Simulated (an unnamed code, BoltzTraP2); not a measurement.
# AsN (invented, wurtzite type): band edges, effective masses and transport, part 2 of 3

Wanted: the gap, valleys, effective masses and constant-relaxation-time transport of AsN (invented, wurtzite type).

unnamed code; DFT PBEsol, scalar-relativistic, plane waves, PAW.

So far, gap on the ground-state mesh (eV): step 3 (rough relaxation) 0.457.

## 4. Relaxing the structure

Gaps and masses hang on the geometry, which is therefore relaxed at this level first.

File input.yaml:

```yaml
crystal:
  lattice:
    - [3.8143093521, 0.0, 0.0]
    - [-1.9071546761, 3.3032887968, 0.0]
    - [0.0, 0.0, 4.7105335199]
  atoms:
    - { symbol: As, position: [0.3333333333, 0.6666666667, -0.0122910795] }
    - { symbol: As, position: [0.6666666667, 0.3333333333, 0.4877089205] }
    - { symbol: "N", position: [0.3333333333, 0.6666666667, 0.3872910795] }
    - { symbol: "N", position: [0.6666666667, 0.3333333333, 0.8872910795] }
kpoints:
  mp_grid: { grid: [12, 12, 8] }
hamiltonian:
  xc: pbesol
scf:
  occupations: { method: gaussian, width: 0.02 }
output:
  forces: true
  stress: true
  eigenvalues: true
  write_density: true
  write_potential: true
  elf: true
  volumetric_format: npy
relax:
  adjacent_minimum: "off"
  f_tol: 0.005
  max_steps: 80
  cell: { stress_tol: 0.05 }
```

Command:

```bash
$ dft run input.yaml --threads 2 --pin off --max-ram 5120MiB --backend cpu --events-out ev --progress --plain --runs-dir out
```

Numbers of over 12 decimals in the logs are rounded to 6 here.

The program printed:

```text
[...]
Crystal: 4 atoms, lattice volume = 59.352 Å³
Basis set: ecut = 420 eV, 1143 PW (Γ), exchange–correlation on 54×54×64 points (8 copies of the dense FFT grid, shifted against one another)
Bands: 24, of which v1, the nominal top of the filled ones, is band 20 counted from 1 (19 counted from 0)
Symmetry: 12 space group operations
[...]
k-points: 95 of 1152 (time reversal used)
[...]
SCF iter   1: F=—  HF=-10379.785897 eV  |F-HF|=—  |Δ(HF+E_count)|=         —  Δρ=8.63e-3  dr2=3.96e-2  ethr=1.77e-3  ⟨swp⟩=5.9  Hψ=9849  notcnv=0
[...]
SCF iter   7: F=-10379.779243 eV  HF=-10379.779243 eV  |F-HF|=4.05e-9  |Δ(HF+E_count)|=   1.04e-6  Δρ=6.32e-6  dr2=2.23e-8  ethr=2.50e-10  ⟨swp⟩=8.8  Hψ=16553  notcnv=0
SCF 1 converged in 7 iterations: F = -10379.779243 eV  dr2 = 2.23e-8
  Residual-converged pass: ⟨swp⟩=1.0  Hψ=2660  notcnv=0  max |occ|·‖R‖ = 7.0e-9 eV (tolerance 1.0e-8 eV)  dr2=2.23e-8  dr2_onsite=2.05e-8  max |Δocc| = 1.1e-64
[...]
relax step   1: F+E_penalty+E_count = -10379.77924258 eV  Δ(F+E_penalty+E_count) = +0.000e0 eV  max|allowed force component| = 1.514e-3 eV/Å  Δτ_max = 0.0000 Å  P = +0.046 GPa  Ω = 59.352 Å³  (7 SCF iters, dr2 threshold 1.00e-7 eV, accepted)
Crystal: 4 atoms, lattice volume = 59.361 Å³
[...]
SCF iter   4: F=-10379.779253 eV  HF=-10379.779253 eV  |F-HF|=1.49e-9  |Δ(HF+E_count)|=   1.26e-8  Δρ=4.20e-6  dr2=8.89e-9  ethr=7.69e-11  ⟨swp⟩=6.9  Hψ=11958  notcnv=0
SCF 2 converged in 4 iterations: F = -10379.779253 eV  dr2 = 8.89e-9
relax step   2: F+E_penalty+E_count = -10379.77925317 eV  Δ(F+E_penalty+E_count) = -1.059e-5 eV  max|allowed force component| = 6.398e-3 eV/Å  Δτ_max = 0.0008 Å  P = +0.000 GPa  Ω = 59.361 Å³  energy of the carried Pulay correction = -1.836e-5 eV  (4 SCF iters, dr2 threshold 3.08e-8 eV, accepted)
Crystal: 4 atoms, lattice volume = 59.371 Å³
[...]
SCF iter   4: F=-10379.779238 eV  HF=-10379.779238 eV  |F-HF|=1.46e-11  |Δ(HF+E_count)|=   6.45e-9  Δρ=1.32e-6  dr2=7.30e-10  ethr=6.40e-12  ⟨swp⟩=5.0  Hψ=12066  notcnv=0
SCF 3 converged in 4 iterations: F = -10379.779238 eV  dr2 = 7.30e-10
[...]
relax step   3: F+E_penalty+E_count = -10379.77923786 eV  Δ(F+E_penalty+E_count) = +1.531e-5 eV  max|allowed force component| = 4.452e-3 eV/Å  Δτ_max = 0.0002 Å  P = -0.006 GPa  Ω = 59.371 Å³  energy of the carried Pulay correction = -3.712e-5 eV  (4 SCF iters, dr2 threshold 2.56e-9 eV, accepted)
[...]
SCF iter   1: F=—  HF=-10379.779265 eV  |F-HF|=—  |Δ(HF+E_count)|=         —  Δρ=4.19e-6  dr2=1.65e-9  ethr=4.29e-8  ⟨swp⟩=2.9  Hψ=15068  notcnv=0
eigensolver tolerance schedule: the retry pair's looser diagonalisation over-reported the residual by 10362.38 of it (diagonalisation noise at 0.17 of the residual, at the tolerance the schedule requests for it); recorded, not acted on — ethr = c·dr2/N_el stays at c = 1.0e-1
SCF iter   2: F=—  HF=-10379.779274 eV  |F-HF|=—  |Δ(HF+E_count)|=   9.11e-6  Δρ=2.21e-6  dr2=6.23e-10  ethr=4.14e-12  ⟨swp⟩=3.0  Hψ=4649  notcnv=0
[...]
SCF iter   4: F=-10379.779274 eV  HF=-10379.779274 eV  |F-HF|=3.64e-12  |Δ(HF+E_count)|=  7.28e-12  Δρ=1.95e-7  dr2=2.23e-11  ethr=1.00e-12  ⟨swp⟩=4.0  Hψ=9886  notcnv=0
SCF 4 converged in 4 iterations: F = -10379.779274 eV  dr2 = 2.23e-11
relax step   4: F+E_penalty+E_count = -10379.77927426 eV  Δ(F+E_penalty+E_count) = -3.640e-5 eV  max|allowed force component| = 4.476e-3 eV/Å  Δτ_max = 0.0000 Å  P = -0.005 GPa  Ω = 59.371 Å³  stress off target by 3.66e-2 GPa  SCF on the basis re-selected at this cell (its energy is not comparable with the rows above)  (4 SCF iters)
[...]
SCF converged after 4 iterations
Free energy (F): -10379.779274 eV
[...]
Internal energy: -10379.779274 eV  (E = F + TS)
E sigma→0 (E₀):  -10379.779274 eV
Fermi energy:    10.232772 eV
[...]
--- Forces (eV/Å), atoms counted from 1 ---
  atom   1  As    -0.00000000     0.00000000     0.00447550
  atom   2  As     0.00000000    -0.00000000     0.00447550
  atom   3  N      0.00000000     0.00000000    -0.00447595
  atom   4  N     -0.00000000    -0.00000000    -0.00447595
  max |Σ_I F_I| component: 8.92e-7 eV/Å
--- Stress (GPa, compression-positive) ---
        0.010084      -0.000000      -0.000000
       -0.000000       0.010084       0.000000
       -0.000000       0.000000      -0.036566
  P = ⅓ Tr σ = -0.0055 GPa (-0.055 kbar)
--- Band table (eV; the first three rows and the last of 95) ---
  k-point 0: bands = [... 16 lower, 4.6731, 6.1337, 7.1109, 7.1109, 10.6147, 10.6147, 13.5035, 13.5035]
  k-point 1: bands = [... 16 lower, 4.9175, 6.6552, 6.9896, 6.9896, 10.6761, 10.6761, 13.3209, 13.3209]
  k-point 2: bands = [... 16 lower, 5.6123, 6.6598, 6.6598, 7.5137, 10.8733, 10.8733, 12.8570, 12.8570]
  k-point 94: bands = [... 16 lower, 6.4147, 6.4147, 9.6170, 9.6170, 11.6986, 11.6986, 13.4458, 13.4458]
--- Relaxed structure (3 steps of the walk, 3 accepted, 1 SCFs on fresh bases) ---
[...]
cell:  # Å, volume = 59.3705 Å³
    - [3.816150, 2.8881505150507084e-11, 0]
    - [-1.908075, 3.304883, 0]
    - [0, 0, 4.707492]
  atoms:
    - { symbol: As, position: [0.333333, 0.666667, -0.012405] }
    - { symbol: As, position: [0.666667, 0.333333, 0.487595] }
    - { symbol: N, position: [0.333333, 0.666667, 0.387405] }
    - { symbol: N, position: [0.666667, 0.333333, 0.887405] }
```

Wall time 32 s (2 threads of Arm Neoverse V1, shared host); peak memory 0.45 GiB; 62 s of CPU time.

Little changed from the start: no atom moved by 0.005 Å and no cell edge by 0.1 %.

This step gave:

- free energy: -10379.7793 eV
- pressure: -0.005466 GPa
- energy per atom: -2594.9448 eV
- VBM k: 0.25, 0.3333, 0
- CBM k: 0.08333, 0.08333, 0
- gap on the ground-state mesh: 0.4480 eV
- direct gap on the ground-state mesh: 1.611 eV

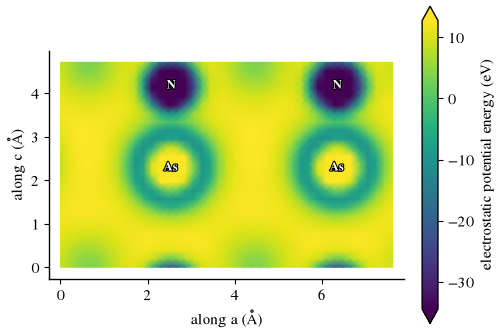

Electrostatic potential energy in the ac plane at fractional y = 0.333, with atoms of As and N within 0.2 Å of it. With pseudopotentials it is smooth inside the atoms' cores, unlike the true potential.

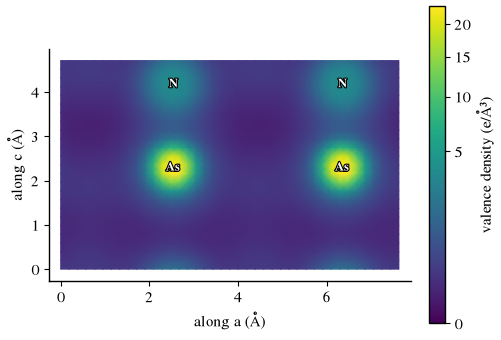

Valence density in the ac plane at fractional y = 0.333, with atoms of As and N within 0.2 Å of it. It is the smooth field of the valence electrons, not physical close to the nuclei. The colour scale is stretched toward low values.

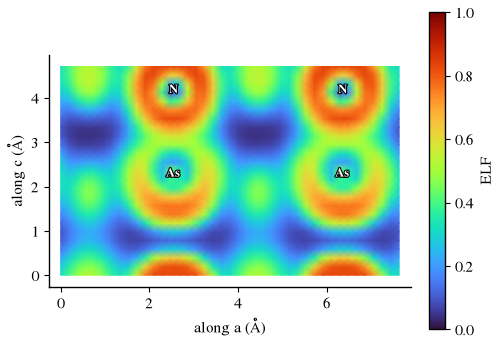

ELF in the ac plane at fractional y = 0.333, with atoms of As and N within 0.2 Å of it. It is the smooth field of the valence electrons, not physical close to the nuclei.

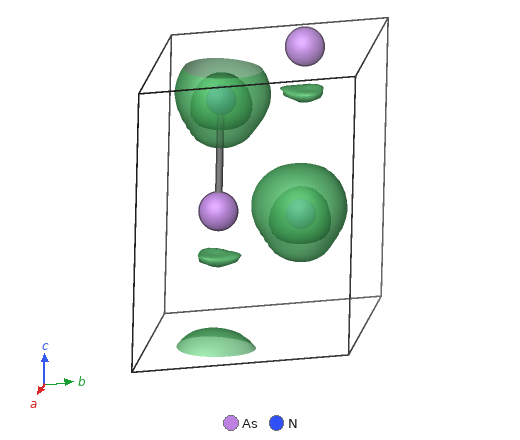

Surface of ELF = 0.76. Bonds to atoms that aren't drawn are left out.

## 5. Tighter thresholds

The runs that follow take small differences, which need a base closer to rest than an ordinary relaxation gives.

File input.yaml:

```yaml
crystal:
  lattice:
    - [3.8161496958, 0.0, 0.0]
    - [-1.9080748479, 3.3048825812, 0.0]
    - [0.0, 0.0, 4.7074919624]
  atoms:
    - { symbol: As, position: [0.3333333333, 0.6666666667, -0.0124046286] }
    - { symbol: As, position: [0.6666666667, 0.3333333333, 0.4875953714] }
    - { symbol: "N", position: [0.3333333333, 0.6666666667, 0.3874046286] }
    - { symbol: "N", position: [0.6666666667, 0.3333333333, 0.8874046286] }
kpoints:
  mp_grid: { grid: [12, 12, 8] }
hamiltonian:
  xc: pbesol
scf:
  occupations: { method: fixed }
output:
  forces: true
  stress: true
  eigenvalues: true
relax:
  adjacent_minimum: "off"
  f_tol: 0.001
  max_steps: 60
  cell: { stress_tol: 0.01 }
```

The program printed:

```text
[...]
Crystal: 4 atoms, lattice volume = 59.371 Å³
Basis set: ecut = 420 eV, 1143 PW (Γ), exchange–correlation on 54×54×64 points (8 copies of the dense FFT grid, shifted against one another)
Bands: 24, of which v1, the nominal top of the filled ones, is band 20 counted from 1 (19 counted from 0)
Symmetry: 12 space group operations
[...]
k-points: 95 of 1152 (time reversal used)
[...]
--- Relaxed structure (5 steps of the walk, 5 accepted, 1 SCFs on fresh bases) ---
[...]
cell:  # Å, volume = 59.3787 Å³
    - [3.816605, 0, 0]
    - [-1.908303, 3.305277, 0]
    - [0, 0.0, 4.707018]
  atoms:
    - { symbol: As, position: [0.333333, 0.666667, -0.012358] }
    - { symbol: As, position: [0.666667, 0.333333, 0.487642] }
    - { symbol: N, position: [0.333333, 0.666667, 0.387358] }
    - { symbol: N, position: [0.666667, 0.333333, 0.887358] }
[key lines of the parts left out:]
SCF converged after 6 iterations
Free energy (F): -10379.779266 eV
Fermi energy:    10.004650 eV
P = ⅓ Tr σ = 0.0006 GPa (0.006 kbar)
```

The job ended after 42 s (2 threads; peak memory 0.44 GiB).

Little changed from the start: no atom moved by 0.005 Å and no cell edge by 0.1 %.

This step gave:

```yaml
pressure: 6.46e-4 GPa
gap_on_the_ground_state_mesh: 0.4488 eV
```

## 6. Band mesh and path

A mesh of 18×18×12 points at fixed density shows where the extrema lie and feeds the interpolation.

File input.yaml:

```yaml
crystal:
  lattice:
    - [3.8166050102, 0.0, 0.0]
    - [-1.9083025051, 3.3052768951, 0.0]
    - [0.0, 0.0, 4.7070178974]
  atoms:
    - { symbol: As, position: [0.3333333333, 0.6666666667, -0.0123581314] }
    - { symbol: As, position: [0.6666666667, 0.3333333333, 0.4876418686] }
    - { symbol: "N", position: [0.3333333333, 0.6666666667, 0.3873581314] }
    - { symbol: "N", position: [0.6666666667, 0.3333333333, 0.8873581314] }
kpoints:
  mp_grid: { grid: [12, 12, 8] }
  band_path:
    path:
      - [[0.0, 0.0, 0.0], [0.5, 0.0, 0.0], [0.33333333, 0.33333333, 0.0], [0.0, 0.0, 0.0], [0.0, 0.0, 0.5], [0.5, 0.0, 0.5], [0.33333333, 0.33333333, 0.5], [0.0, 0.0, 0.5]]
      - [[0.5, 0.0, 0.5], [0.5, 0.0, 0.0]]
      - [[0.33333333, 0.33333333, 0.5], [0.33333333, 0.33333333, 0.0]]
    npoints: 8
hamiltonian:
  xc: pbesol
scf:
  occupations: { method: gaussian, width: 0.01 }
  n_extra_bands: 10
output:
  eigenvalues: true
  boltztrap: { nscf_kmesh: [18, 18, 12] }
checkpoint:
  read: start.run
  write: ck
  compress: false
  write_wavefunctions: false
  write_every: 100000
```

The program printed:

```text
Warning: checkpoint.read: basis.xc_grid differs: saved 2, current 1 (points along each axis for each point of the dense box; where the key is left out runs that use forces, runs that use the stress, dielectric runs by a finite field, finite-displacement phonons, runs of phonons.displacement_patterns under a GGA or a meta-GGA, phonons by method: dfpt, dielectric runs by the response, runs on support functions, runs on [...]
[...]
Crystal: 4 atoms, lattice volume = 59.379 Å³
Basis set: ecut = 420 eV, 1143 PW (Γ)
Bands: 30, of which v1, the nominal top of the filled ones, is band 20 counted from 1 (19 counted from 0)
Symmetry: 12 space group operations
[...]
k-points: 95 of 1152 (time reversal used)
[...]
SCF iter   2: F=-10379.779256 eV  HF=-10379.779256 eV  |F-HF|=7.28e-12  |Δ(HF+E_count)|=   5.69e-9  Δρ=3.69e-7  dr2=4.88e-11  ethr=1.00e-12  ⟨swp⟩=4.1  Hψ=8408  notcnv=0
SCF 1 converged in 2 iterations: F = -10379.779256 eV  dr2 = 4.88e-11
[...]
NSCF: frozen V_eff on 75 k-points
[...]
SCF converged after 2 iterations
Free energy (F): -10379.779256 eV
[...]
Internal energy: -10379.779256 eV  (E = F + TS)
E sigma→0 (E₀):  -10379.779256 eV
Fermi energy:    10.229145 eV
[...]
--- Band table (eV; the first three rows and the last of 95) ---
  k-point 0: bands = [... 16 lower, 4.6727, 6.1288, 7.1098, 7.1098, 10.6114, 10.6114, 13.5017, 13.5017, ... 6 higher]
  k-point 1: bands = [... 16 lower, 4.9172, 6.6509, 6.9883, 6.9883, 10.6728, 10.6728, 13.3190, 13.3190, ... 6 higher]
  k-point 2: bands = [... 16 lower, 5.6121, 6.6583, 6.6583, 7.5100, 10.8701, 10.8701, 12.8548, 12.8548, ... 6 higher]
  k-point 94: bands = [... 16 lower, 6.4124, 6.4124, 9.6124, 9.6124, 11.6975, 11.6975, 13.4424, 13.4424, ... 6 higher]
```

The job ended after 29 s (2 threads; peak memory 0.44 GiB).

The electronic bands at the labelled points (eV, zero at the Fermi level of the run; v1 is the highest filled band, c1 the lowest empty one):

```csv
point,v4,v3,v2,v1,c1,c2,c3,c4
Γ,-5.56,-4.10,-3.12,-3.12,0.38,0.38,3.27,3.27
M,-5.99,-3.59,-3.09,-0.92,1.74,2.18,2.89,5.18
K,-6.69,-4.37,-0.44,-0.44,1.33,2.48,2.48,3.42
Γ,-5.56,-4.10,-3.12,-3.12,0.38,0.38,3.27,3.27
A,-4.50,-4.50,-2.61,-2.61,1.47,1.47,1.47,1.47
L,-4.46,-4.46,-1.91,-1.91,1.65,1.65,3.81,3.81
H,-3.82,-3.82,-0.62,-0.62,1.47,1.47,3.21,3.21
A,-4.50,-4.50,-2.61,-2.61,1.47,1.47,1.47,1.47
jump to L,-4.46,-4.46,-1.91,-1.91,1.65,1.65,3.81,3.81
M,-5.99,-3.59,-3.09,-0.92,1.74,2.18,2.89,5.18
jump to H,-3.82,-3.82,-0.62,-0.62,1.47,1.47,3.21,3.21
K,-6.69,-4.37,-0.44,-0.44,1.33,2.48,2.48,3.42
```

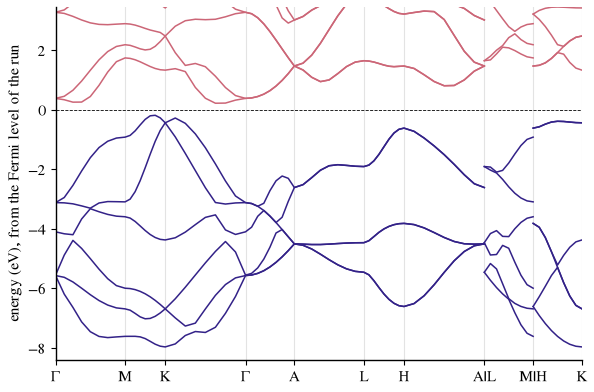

Electronic bands along the path; lines of filled and empty bands in two colours.

On this path the gap is indirect, 0.41 eV, with the valence top between M and K and the conduction bottom between K and Γ. The least direct gap is 1.56 eV.

## 7. Locating the extrema

An extremum need not lie on a mesh point. Small steps around each candidate give slope and curvature, and a Newton step moves towards the true extremum.

input.yaml, the sections that differ from step 6:

```yaml
kpoints:
  mp_grid: { grid: [12, 12, 8] }
output:
  eigenvalues: true
  eigenstates:
    kpoints:
      - [0.111111111, 0.111111111, 0.0]
      - [0.143186126, 0.095073604, 0.0]
      - [0.111111111, 0.138888889, 0.0]
      - [0.111111111, 0.111111111, 0.039558107]
      - [0.133791572, 0.119412736, 0.0]
      - [0.133791572, 0.080129026, 0.0]
      - [0.133791572, 0.099770881, 0.027971806]
      - [0.133791572, 0.099770881, -0.027971806]
      [... 30 more points cut here ...]
# crystal, hamiltonian, scf, checkpoint: as in step 6
```

The program printed:

```text
[...]
Crystal: 4 atoms, lattice volume = 59.379 Å³
Basis set: ecut = 420 eV, 1143 PW (Γ)
Bands: 30, of which v1, the nominal top of the filled ones, is band 20 counted from 1 (19 counted from 0)
Symmetry: 12 space group operations
[...]
k-points: 95 of 1152 (time reversal used)
[...]
SCF iter   2: F=-10379.779256 eV  HF=-10379.779256 eV  |F-HF|=7.28e-12  |Δ(HF+E_count)|=   5.69e-9  Δρ=3.69e-7  dr2=4.88e-11  ethr=1.00e-12  ⟨swp⟩=4.1  Hψ=8408  notcnv=0
SCF 1 converged in 2 iterations: F = -10379.779256 eV  dr2 = 4.88e-11
[...]
SCF converged after 2 iterations
Free energy (F): -10379.779256 eV
[...]
Internal energy: -10379.779256 eV  (E = F + TS)
E sigma→0 (E₀):  -10379.779256 eV
Fermi energy:    10.229145 eV
[...]
--- Band table (eV; the first three rows and the last of 95) ---
  k-point 0: bands = [... 16 lower, 4.6727, 6.1288, 7.1098, 7.1098, 10.6114, 10.6114, 13.5017, 13.5017, ... 6 higher]
  k-point 1: bands = [... 16 lower, 4.9172, 6.6509, 6.9883, 6.9883, 10.6728, 10.6728, 13.3190, 13.3190, ... 6 higher]
  k-point 2: bands = [... 16 lower, 5.6121, 6.6583, 6.6583, 7.5100, 10.8701, 10.8701, 12.8548, 12.8548, ... 6 higher]
  k-point 94: bands = [... 16 lower, 6.4124, 6.4124, 9.6124, 9.6124, 11.6975, 11.6975, 13.4424, 13.4424, ... 6 higher]
```

Run time: 10 s. Hardware: 2 threads; peak memory 0.43 GiB.

## 8. Search between mesh points

input.yaml, the sections that differ from step 7:

```yaml
output:
  eigenvalues: true
  eigenstates:
    kpoints:
      - [0.105500302, 0.105500302, 0.0]
      - [0.116191974, 0.100154466, 0.0]
      - [0.105500302, 0.114759561, 0.0]
      - [0.105500302, 0.105500302, 0.013186036]
      - [0.113060456, 0.10826751, 0.0]
      - [0.113060456, 0.09517294, 0.0]
      - [0.113060456, 0.101720225, 0.009323935]
      - [0.113060456, 0.101720225, -0.009323935]
      [... 30 more points cut here ...]
# crystal, kpoints, hamiltonian, scf, checkpoint: as in step 7
```

The program printed:

```text
[...]
Crystal: 4 atoms, lattice volume = 59.379 Å³
Basis set: ecut = 420 eV, 1143 PW (Γ)
Bands: 30, of which v1, the nominal top of the filled ones, is band 20 counted from 1 (19 counted from 0)
Symmetry: 12 space group operations
[...]
k-points: 95 of 1152 (time reversal used)
[...]
--- Band table (eV; the first three rows and the last of 95) ---
  k-point 0: bands = [... 16 lower, 4.6727, 6.1288, 7.1098, 7.1098, 10.6114, 10.6114, 13.5017, 13.5017, ... 6 higher]
  k-point 1: bands = [... 16 lower, 4.9172, 6.6509, 6.9883, 6.9883, 10.6728, 10.6728, 13.3190, 13.3190, ... 6 higher]
  k-point 2: bands = [... 16 lower, 5.6121, 6.6583, 6.6583, 7.5100, 10.8701, 10.8701, 12.8548, 12.8548, ... 6 higher]
  k-point 94: bands = [... 16 lower, 6.4124, 6.4124, 9.6124, 9.6124, 11.6975, 11.6975, 13.4424, 13.4424, ... 6 higher]
[key lines of the parts left out:]
SCF converged after 2 iterations
Free energy (F): -10379.779256 eV
Fermi energy:    10.229145 eV
```

It took 9.8 s on 2 threads; peak memory 0.43 GiB; 19 s of CPU time.

(Part 2 of 3 ends here.)

[Launcher and loader lines and one remark on files are left out of these logs.]

[Logs are printed without paths, hosts, clocks, repeated set-up lines and the standing remarks that a program may print on its own settings, such as how far it seeks lower states.]

[Hosts, paths, dates, database ids (printed as entryN), source tags and the programs' standing remarks are cut or masked in the printed files.]
